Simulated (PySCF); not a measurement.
## A study: (NaCCH)2 ring (C4H2Na2)

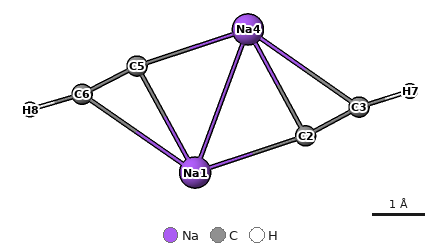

The molecule, with its atoms numbered as below. No frequency check shows the geometry to be a minimum.

Coordinates in Å:

```
Na1      0.5265   -1.4060    0.0455
C2      -1.6724   -0.6829   -0.0048
C3      -2.7424   -0.1163   -0.0595
Na4     -0.5276    1.3996    0.0362
C5       1.6709    0.6789    0.0330
C6       2.7448    0.1270   -0.0736
H7      -3.7591    0.2006   -0.1082
H8       3.7647   -0.1714   -0.1611
```

## 1. Bonding charge

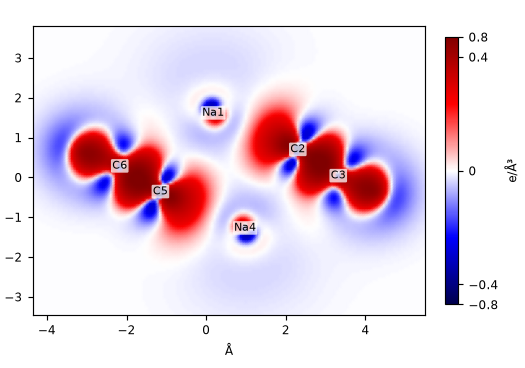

Deformation density (molecule less spherical, spin-averaged free atoms) in the plane of Na1, C2, C3, Na4, C5 and C6; colour scale in e/Å³, logarithmic beyond ±0.1; red: gain, blue: loss.

Computed with PySCF, PBE0/def2-SVP, geometry: GFN2-xTB.

How much density has each bond in this plane gained at its critical point, relative to the free atoms?

Answer. C2–C3 and C5–C6: +0.86 e/Å³ at the bond critical point (bond length 1.21 Å, Mayer order 2.8). Na4–C5 and Na1–C2: +0.04 e/Å³ at the bond critical point (bond length 2.31 Å, Mayer order 0.3). In all, 2.0 electrons gather in the regions of gain relative to the promolecule. A small or negative value marks a very polar bond, one between electron-rich atoms, whose free-atom densities already overlap strongly, a long bond to a heavier atom, or a closed-shell contact such as a hydrogen bond.

Where do the Hirshfeld charges lie?

Answer. The highest Hirshfeld charge is on Na1 and Na4 (+0.48 e), the lowest on C2 and C5 (−0.36 e).

## 2. Bond critical points

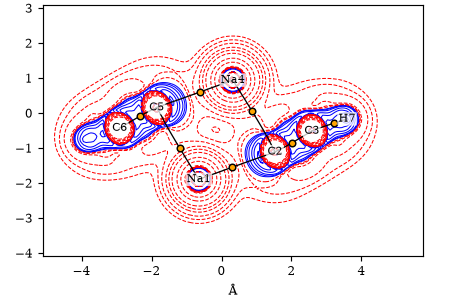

Negative Laplacian of the density (−∇²ρ) in the plane of Na1, C2, C3, Na4, C5, C6 and H7 (solid blue lines positive, dashed red lines negative, contours at ±0.02 to ±8 a.u.), with bond paths and bond critical points (dots).

At which bond critical points in this plane is charge locally concentrated, and at which depleted?

Answer. Concentrated (∇²ρ < 0): C2–C3 and C5–C6 (−1.28 a.u.); C3–H7 (−1.11 a.u.). Depleted (∇²ρ > 0): Na4–C5 and Na1–C2 (+0.16 a.u., H = +0.005); C2–Na4 and Na1–C5 (+0.11 a.u., H = +0.004).

Where along C3–H7 does the critical point lie?

Answer. 0.68 Å from C3 and 0.38 Å from H7.

## 3. Local ionisation energy

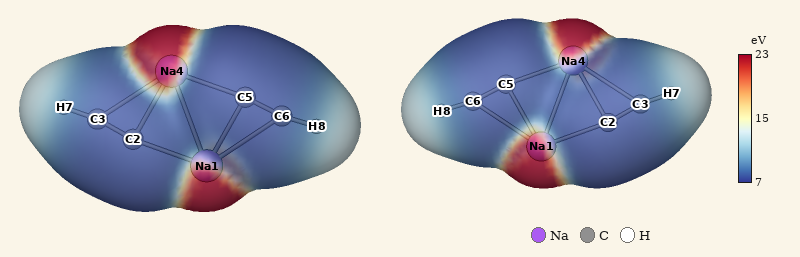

Average local ionisation energy on the surface of electron density 0.001 a.u. (back view left, front view right).

Locate the minima of the map.

Answer. The lowest value is 7.6 eV, 2.1 Å from C5, and at like points elsewhere. Further minima include 7.7 eV, off the C2–C3 bond (2.2 Å from its atoms). For comparison, the highest occupied orbital lies at −6.9 eV.

## 4. Excited states

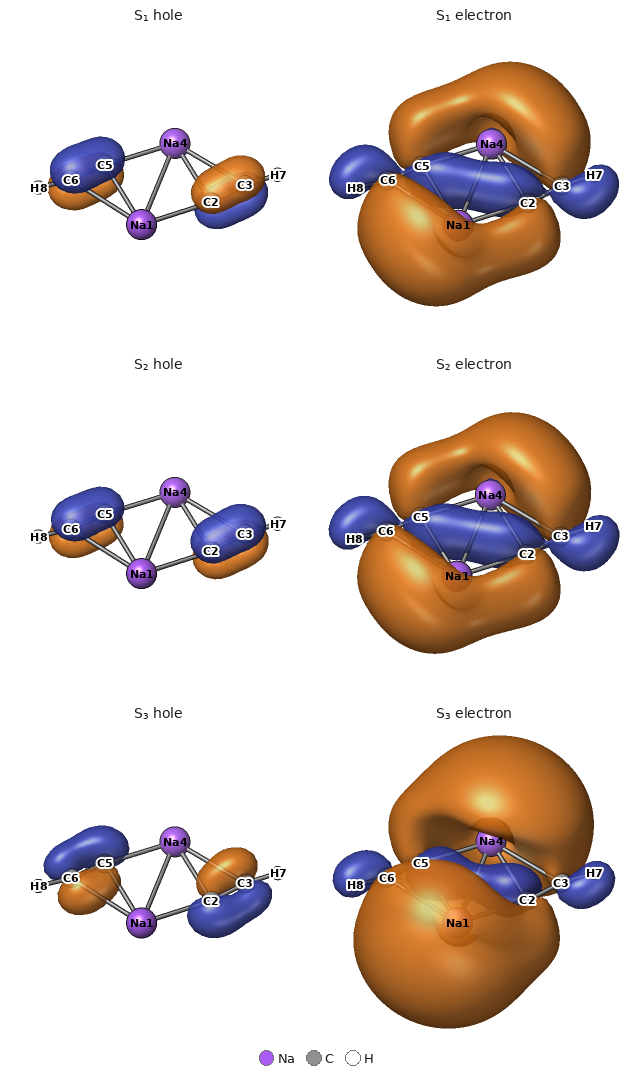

Leading natural transition orbitals (TDA singlet states).

Method: ωB97X/def2-SVP; geometry: GFN2-xTB; program: PySCF. Without diffuse functions Rydberg states are missing, so the states' numbers hold for this basis only.

Describe these excited states.

Answer. By state:
- S₁: 6.00 eV (207 nm), f = 0.000 (very weak), partly diffuse acceptor orbital, which a basis without diffuse functions describes poorly; the leading pair carries 68 %; hole on C3 and C6 (24 % each) and C2 and C5 (22 % each), electron on Na1 and Na4 (23 % each), C2 and C5 (14 % each) and C3 and C6 (10 % each) (atom shares of so diffuse an orbital are rough) (shares are of the whole state, not of the leading pair alone); their centroids lie 0.0 Å apart; S₂ lies within 0.1 eV of it.
- S₂: 6.04 eV (205 nm), f = 0.053, partly diffuse acceptor orbital, which a basis without diffuse functions describes poorly; the leading pair carries 64 %; hole on C3 and C6 (24 % each) and C2 and C5 (22 % each), electron on Na1 and Na4 (22 % each), C2 and C5 (15 % each) and C3 and C6 (11 % each) (atom shares of so diffuse an orbital are rough) (shares are of the whole state, not of the leading pair alone); their centroids lie 0.0 Å apart; S₁ lies within 0.1 eV of it.
- S₃: 6.44 eV (192 nm), f = 0.000 (dark), partly diffuse acceptor orbital, which a basis without diffuse functions describes poorly; the leading pair carries 61 %; hole on C2 and C5 (24 % each) and C3 and C6 (21 % each), electron on Na1 and Na4 (34 % each), C2 and C5 (9 % each) and C3 and C6 (6 % each) (atom shares of so diffuse an orbital are rough) (shares are of the whole state, not of the leading pair alone); their centroids lie 0.0 Å apart; S₄ lies within 0.1 eV of it.

Of two timed runs behind this (inputs of 8 atoms), the shorter took 14 s of wall time and the longer 4 min, on one thread of Arm Neoverse V1. The hosts were shared with other jobs.
